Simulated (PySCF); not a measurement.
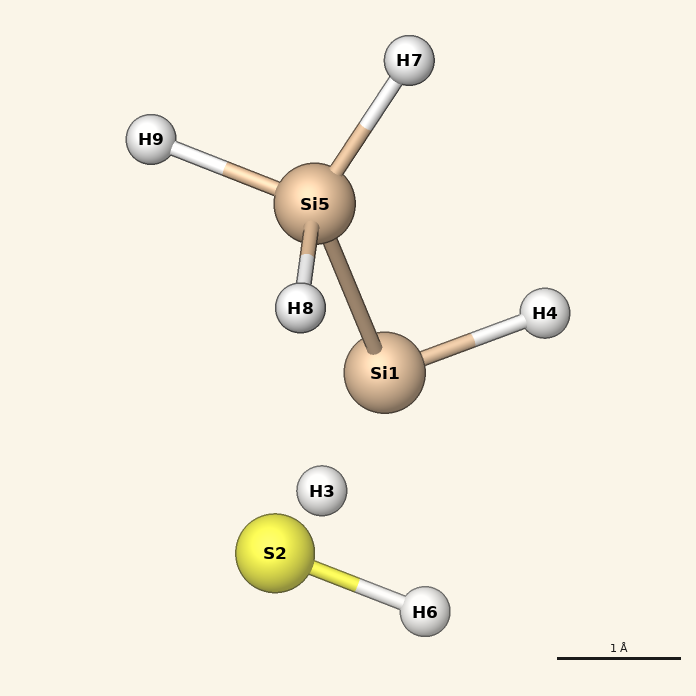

The picture comes from a calculation with PySCF.

Numbered structure. Geometry: start.

Estimate the angles H4–Si1–Si5, Si1–Si5–H7, Si1–Si5–H8, Si1–Si5–H9.

```
     angle  degrees
H4–Si1–Si5    105.9
Si1–Si5–H7    125.1
Si1–Si5–H8    106.8
Si1–Si5–H9    106.5
```

The PBE0-D4/def2-SVP run behind this (9 atoms in its input) needed 64 s of wall time on 4 threads of Arm Neoverse V2. The host was shared with other jobs, which can slow a run.
